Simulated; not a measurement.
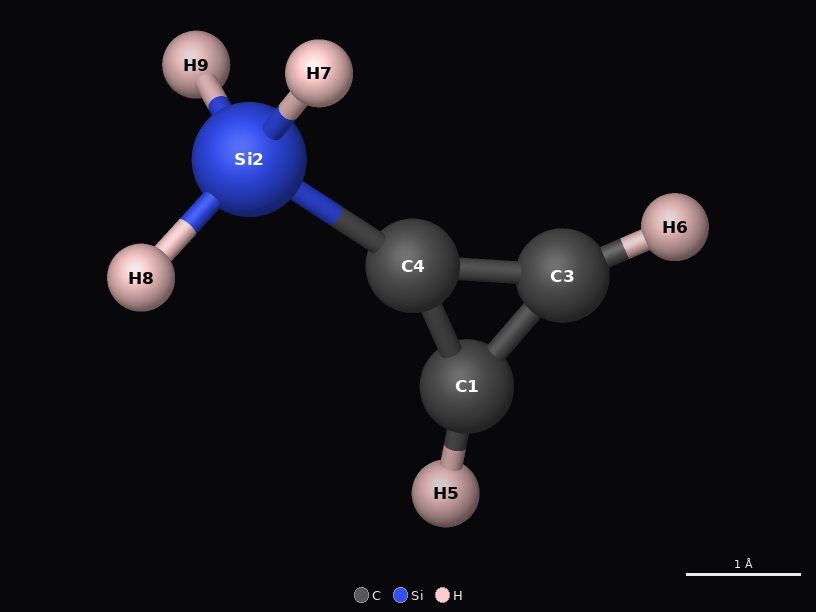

Charge +1, singlet. The computed structure is the end point of a PBE0-D4/def2-TZVP optimisation. No frequency run is at hand to confirm it as a minimum.

Give the bond lengths.

```
  bond  length (Å)
 C1–C3       1.342
 C1–C4       1.373
 C1–H5       1.081
Si2–C4       1.911
Si2–H7       1.474
Si2–H8       1.474
Si2–H9       1.479
 C3–C4       1.373
 C3–H6       1.081
```

Time and hardware: the PBE0-D4/def2-TZVP run behind this (9 atoms in its input) took 62 s of wall time on 2 threads of Arm Neoverse V2. The host was shared, and the program was a development build.
